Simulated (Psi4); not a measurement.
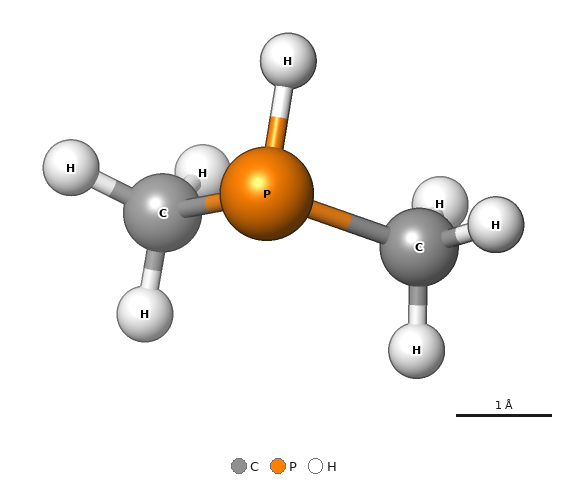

Figure 1. The input geometry (ball-and-stick view, seen at a tilt).

**C2H7P (charge −1): single-point calculation**

System: C2H7P (dimethylphosphine), charge −1, multiplicity 2.
Method: CAM-B3LYP/cc-pVDZ, UKS (Psi4 1.11).

The geometry is that of the parent species in another charge or spin state. The geometry comes from this level: PBE0-D4/def2-TZVP.

### The program's output
```
=> Loading Basis Set <=

    Name: CC-PVDZ
    Role: ORBITAL
    Keyword: BASIS

         ---------------------------------------------------------
                                   SCF
                              UKS Reference
                        1 Threads,   1525 MiB Core
         ---------------------------------------------------------

  ==> Geometry <==

    Molecular point group: c1
    Full point group: C1

    Geometry (in Angstrom), charge = -1, multiplicity = 2:

       Center              X                  Y                   Z               Mass
    ------------   -----------------  -----------------  -----------------  -----------------
         C           -1.198515799627     0.159655310953    -0.942788496636    12.000000000000
         P            0.383114200373     0.448895310953    -0.040648496636    30.973761998420
         C            0.391224200373    -1.013814689047     1.081621503364    12.000000000000
         H           -1.303835799627    -0.864864689047    -1.305278496636     1.007825032230
         H           -1.262115799627     0.845775310953    -1.789558496636     1.007825032230
         H           -2.032175799627     0.383985310953    -0.273578496636     1.007825032230
         H            1.250474200373    -0.086254689047    -1.031988496636     1.007825032230
         H           -0.349425799627    -0.857994689047     1.869211503364     1.007825032230
         H            1.368814200373    -1.096294689047     1.560521503364     1.007825032230
         H            0.166194200373    -1.950044689047     0.566871503364     1.007825032230

  Running in c1 symmetry.

  Rotational constants: A =      0.54140  B =      0.23396  C =      0.18100 [cm^-1]
  Rotational constants: A =  16230.77903  B =   7013.97574  C =   5426.28542 [MHz]
  Nuclear repulsion =  113.554273228742375

  Charge       = -1
  Multiplicity = 2
  Electrons    = 35
  Nalpha       = 18
  Nbeta        = 17

  ==> Algorithm <==

  SCF Algorithm Type is PK.
  DIIS enabled.
  MOM disabled.
  Fractional occupation disabled.
  Guess Type is SAD.
  Energy threshold   = 1.00e-06
  Density threshold  = 1.00e-06
  Integral threshold = 1.00e-12

  ==> Primary Basis <==

  Basis Set: CC-PVDZ
    Blend: CC-PVDZ
    Number of shells: 41
    Number of basis functions: 81
    Number of Cartesian functions: 84
    Spherical Harmonics?: true
    Max angular momentum: 2

  ==> DFT Potential <==

   => LibXC <=

    Version 7.1.2

   => Composite Functional: CAM-B3LYP <=

    CAM-B3LYP Hyb-GGA Exchange-Correlation Functional

    Deriv               =              1
    GGA                 =           TRUE
    Meta                =          FALSE

    Exchange Hybrid     =           TRUE
    MP2 Hybrid          =          FALSE

   => Exchange Functionals <=

    0.3500         Becke 88 [omega = 0.3300]
    0.4600   Short-range recipe for B88 functional - erf [omega = 0.3300]

   => Exact (HF) Exchange <=

    0.4600            HF,LR [omega = 0.3300]
    0.1900               HF

   => Correlation Functionals <=

    0.1900   Vosko, Wilk & Nusair (VWN5)
    0.8100   Lee, Yang & Parr

   => LibXC Density Thresholds  <==

    XC_HYB_GGA_XC_CAM_B3LYP:  1.00E-14

   => Molecular Quadrature <=

    Radial Scheme          =       TREUTLER
    Pruning Scheme         =           NONE
    Nuclear Scheme         =       TREUTLER

    Blocking Scheme        =         OCTREE
    BS radius alpha        =              1
    Pruning alpha          =              1
    Radial Points          =             99
    Spherical Points       =            590
    Total Points           =         550840
    Total Blocks           =           3932
    Max Points             =            256
    Max Functions          =             81
    Weights Tolerance      =       1.00E-15

  ==> Integral Setup <==

  Using in-core PK algorithm.
   Calculation information:
      Number of atoms:                  10
      Number of AO shells:              41
      Number of primitives:            129
      Number of atomic orbitals:        84
      Number of basis functions:        81

      Integral cutoff                 1.00e-12
      Number of threads:                 1

  Performing in-core PK
  Using 16548543 doubles for integral storage.
  We computed 368951 shell quartets total.
  Whereas there are 371091 unique shell quartets.

  Computing range-separated integrals for PK
  We computed 368951 wK shell quartets total.
  Whereas there are 371091 wK unique shell quartets.

  ==> DiskJK: Disk-Based J/K Matrices <==

    J tasked:                  Yes
    K tasked:                  Yes
    wK tasked:                 Yes
    Omega:               3.300E-01
    Memory [MiB]:              328
    Schwarz Cutoff:          1E-12

  Cached 50.0% of DFT collocation blocks in 0.582 [GiB].

  Minimum eigenvalue in the overlap matrix is 5.7445911478E-03.
  Reciprocal condition number of the overlap matrix is 1.0794601806E-03.
    Using symmetric orthogonalization.

  ==> Pre-Iterations <==

  SCF Guess: Superposition of Atomic Densities via on-the-fly atomic UHF (no occupation information).

   -------------------------
    Irrep   Nso     Nmo
   -------------------------
     A         81      81
   -------------------------
    Total      81      81
   -------------------------

  ==> Iterations <==

                        Total Energy        Delta E     RMS |[F,P]|

   @UKS iter SAD:  -421.17175230391541   -4.21172e+02   0.00000e+00
   @UKS iter   1:  -421.21924210679003   -4.74898e-02   9.72298e-03 ADIIS/DIIS
   @UKS iter   2:  -421.26624295091085   -4.70008e-02   9.26857e-03 ADIIS/DIIS
   @UKS iter   3:  -421.58708399348939   -3.20841e-01   4.48333e-04 ADIIS/DIIS
   @UKS iter   4:  -421.58836604098684   -1.28205e-03   1.89856e-04 ADIIS/DIIS
   @UKS iter   5:  -421.58867446181569   -3.08421e-04   7.18212e-05 DIIS
   @UKS iter   6:  -421.58876359974346   -8.91379e-05   3.04159e-05 DIIS
   @UKS iter   7:  -421.58879772282557   -3.41231e-05   1.83006e-05 DIIS
   @UKS iter   8:  -421.58880687930906   -9.15648e-06   4.16739e-06 DIIS
   @UKS iter   9:  -421.58880736663428   -4.87325e-07   1.53704e-06 DIIS
   @UKS iter  10:  -421.58880740871581   -4.20815e-08   5.92302e-07 DIIS
  Energy and wave function converged.

  ==> Post-Iterations <==

   Electrons on quadrature grid:
      Nalpha   =   18.0000005348 ; deviation = 5.348e-07
      Nbeta    =   17.0000006556 ; deviation = 6.556e-07
      Ntotal   =   35.0000011904 ; deviation = 1.190e-06

   @Spin Contamination Metric:   3.337570639E-03
   @S^2 Expected:                7.500000000E-01
   @S^2 Observed:                7.533375706E-01
   @S   Expected:                5.000000000E-01
   @S   Observed:                5.000000000E-01

    Orbital Energies [Eh]
    ---------------------

    Alpha Occupied:

       1A    -76.920966     2A    -10.042093     3A    -10.042071
       4A     -6.387768     5A     -4.551611     6A     -4.550110
       7A     -4.546235     8A     -0.621385     9A     -0.568364
      10A     -0.420658    11A     -0.298998    12A     -0.291037
      13A     -0.267178    14A     -0.264667    15A     -0.190648
      16A     -0.186366    17A     -0.077563    18A      0.162041

    Alpha Virtual:

      19A      0.260666    20A      0.314765    21A      0.329484
      22A      0.335422    23A      0.356189    24A      0.361814
      25A      0.363240    26A      0.380993    27A      0.578003
      28A      0.606606    29A      0.620763    30A      0.647443
      31A      0.650282    32A      0.702449    33A      0.780219
      34A      0.786705    35A      0.825122    36A      0.825903
      37A      0.834472    38A      0.865787    39A      0.877271
      40A      0.896581    41A      0.906979    42A      0.918899
      43A      0.921924    44A      0.942114    45A      0.986676
      46A      1.029826    47A      1.204871    48A      1.226736
      49A      1.293745    50A      1.315769    51A      1.377963
      52A      1.411080    53A      1.461238    54A      1.485201
      55A      1.681325    56A      1.684533    57A      1.745279
      58A      1.779181    59A      1.876181    60A      1.892222
      61A      1.896727    62A      1.915700    63A      1.918793
      64A      1.971565    65A      1.980962    66A      1.992637
      67A      2.008292    68A      2.064006    69A      2.243996
      70A      2.246671    71A      2.308385    72A      2.392094
      73A      2.424311    74A      2.433538    75A      2.435763
      76A      2.675934    77A      2.690372    78A      2.715948
      79A      2.720422    80A      2.746088    81A      2.771854

    Beta Occupied:

       1A    -76.920151     2A    -10.038333     3A    -10.038311
       4A     -6.386840     5A     -4.551131     6A     -4.546802
       7A     -4.545932     8A     -0.614762     9A     -0.561788
      10A     -0.413151    11A     -0.295868    12A     -0.285982
      13A     -0.261374    14A     -0.259776    15A     -0.185525
      16A     -0.175713    17A     -0.064162

    Beta Virtual:

      18A      0.268238    19A      0.299500    20A      0.320563
      21A      0.334860    22A      0.339426    23A      0.367397
      24A      0.367834    25A      0.374186    26A      0.401776
      27A      0.584454    28A      0.607652    29A      0.628052
      30A      0.649775    31A      0.656370    32A      0.707401
      33A      0.786822    34A      0.802463    35A      0.828863
      36A      0.829967    37A      0.838602    38A      0.869484
      39A      0.886372    40A      0.900854    41A      0.911162
      42A      0.922665    43A      0.926623    44A      0.944919
      45A      0.988940    46A      1.038745    47A      1.220386
      48A      1.232711    49A      1.297231    50A      1.320195
      51A      1.380781    52A      1.414315    53A      1.464158
      54A      1.488560    55A      1.683115    56A      1.686301
      57A      1.750095    58A      1.779635    59A      1.879154
      60A      1.895017    61A      1.898940    62A      1.917502
      63A      1.921670    64A      1.975338    65A      1.984203
      66A      1.996315    67A      2.013870    68A      2.069007
      69A      2.245855    70A      2.248981    71A      2.310230
      72A      2.395762    73A      2.428343    74A      2.436881
      75A      2.439260    76A      2.679027    77A      2.693578
      78A      2.719066    79A      2.723664    80A      2.749608
      81A      2.774965

    Final Occupation by Irrep:
              A
    DOCC [    17 ]
    SOCC [     1 ]
    NA   [    18 ]
    NB   [    17 ]

  @UKS Final Energy:  -421.58880740871581

   => Energetics <=

    Nuclear Repulsion Energy =            113.5542732287423746
    One-Electron Energy =                -811.2709602083980371
    Two-Electron Energy =                 303.5288039133442908
    DFT Exchange-Correlation Energy =     -27.4009243424044833
    Empirical Dispersion Energy =           0.0000000000000000
    VV10 Nonlocal Energy =                  0.0000000000000000
    Total Energy =                       -421.5888074087158088

  UHF NO Occupations:
  HONO-2 :   16  A 1.9995034
  HONO-1 :   17  A 1.9990607
  HONO-0 :   18  A 1.0000000
  LUNO+0 :   19  A 0.0009393
  LUNO+1 :   20  A 0.0004966
  LUNO+2 :   21  A 0.0001413
  LUNO+3 :   22  A 0.0000250

Computation Completed

Properties will be evaluated at   0.000000,   0.000000,   0.000000 [a0]

Properties computed using the SCF density matrix

 Multipole Moments:

 ------------------------------------------------------------------------------------
     Multipole            Electronic (a.u.)      Nuclear  (a.u.)        Total (a.u.)
 ------------------------------------------------------------------------------------

 L = 1.  Multiply by 2.5417464519 to convert [e a0] to [Debye]
 Dipole X            :          2.1536329           -2.3793677           -0.2257349
 Dipole Y            :          3.4481706           -3.8119923           -0.3638217
 Dipole Z            :          0.3081097           -0.3411502           -0.0330404
 Magnitude           :                                                    0.4294346

 ------------------------------------------------------------------------------------

	total time  =         43 seconds =       0.72 minutes
```

### Standard output
```
E = -421.588807409
```

This output came from the following input.

### Input file (job.py)
```python
import psi4

psi4.set_memory('1600 MB')
psi4.set_num_threads(1)
psi4.core.set_output_file('psi4.out', False)

mol = psi4.geometry("""
-1 2
C     -0.939890     0.562750    -0.912230
P      0.641740     0.851990    -0.010090
C      0.649850    -0.610720     1.112180
H     -1.045210    -0.461770    -1.274720
H     -1.003490     1.248870    -1.759000
H     -1.773550     0.787080    -0.243020
H      1.509100     0.316840    -1.001430
H     -0.090800    -0.454900     1.899770
H      1.627440    -0.693200     1.591080
H      0.424820    -1.546950     0.597430
symmetry c1
""")

psi4.set_options({
    'basis': 'cc-pVDZ',
    'reference': 'uks',
    'puream': True,
    'scf_type': 'pk',
    'dft_radial_points': 99,
    'dft_spherical_points': 590,
    'maxiter': 100,
})

energy_value, wavefunction = psi4.energy("cam-b3lyp", return_wfn=True)
print('E =', round(energy_value, 9))
```

Run as:
```bash
python job.py
```

### Summary

- outcome: converged
- total energy: −421.588807 hartree
- basis functions: 81
- ⟨S²⟩: 0.753
- hardware: 1 thread of Intel Xeon @ 2.70GHz, 189 GiB of memory available, shared host
- wall time: 46 s
- peak memory: 1.1 GiB

### Remarks

The record of the run, not the program, notes: unbound anion.
